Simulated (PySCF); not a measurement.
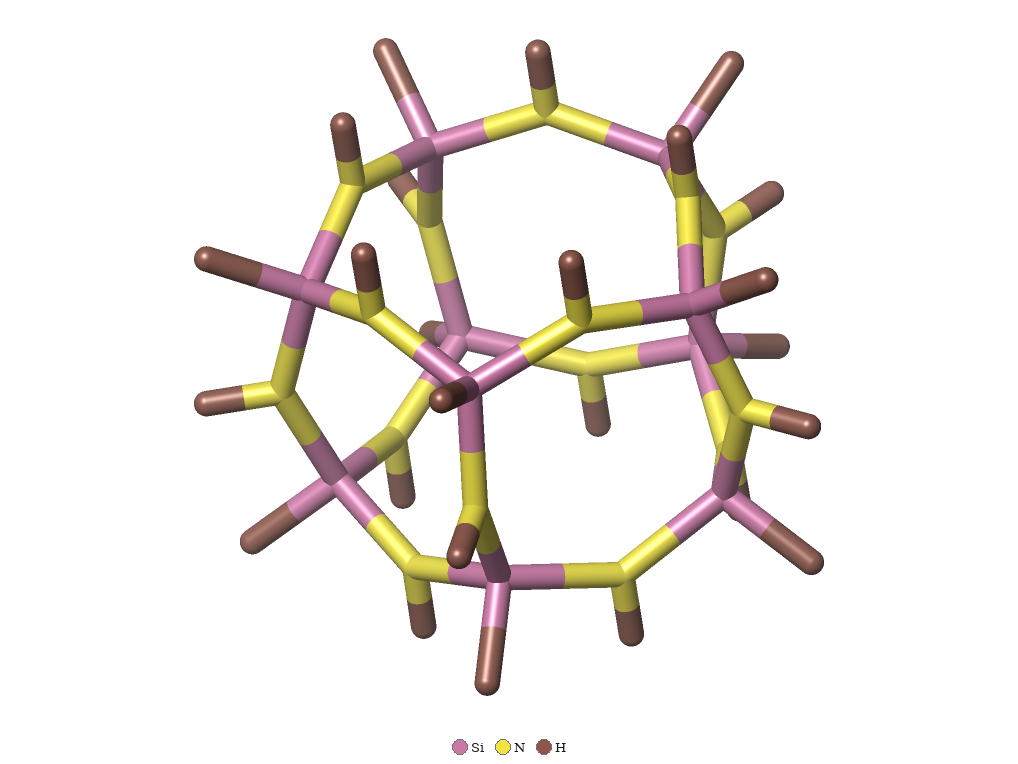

The geometry was computed by an optimisation with GFN2-xTB. No frequency run is at hand to confirm it as a minimum. Method: CAM-B3LYP/6-31G*, gas phase (PySCF 2.14.0). Excitations: vertical, Tamm–Dancoff approximation.

### Estimate the brightest of the 6 lowest singlets.

6.42 eV.

### Estimate the HOMO energy (Kohn–Sham orbital).

−7.69 eV.

### Estimate the mean static polarisability.

259.5 bohr³.

### Give the HOMO–LUMO gap at this level.

8.44 eV.

The geometry is semi-empirical. Around Si such bond lengths and angles can be off by a tenth of an ångström or more and by several degrees, and values that hang on the shape move with them.

Run time: the PySCF run behind this (50 atoms in its input) took 8.7 min of wall time on 2 threads of Arm Neoverse N1, with a peak memory of 1.8 GiB. The host was shared with other jobs, which can slow a run.
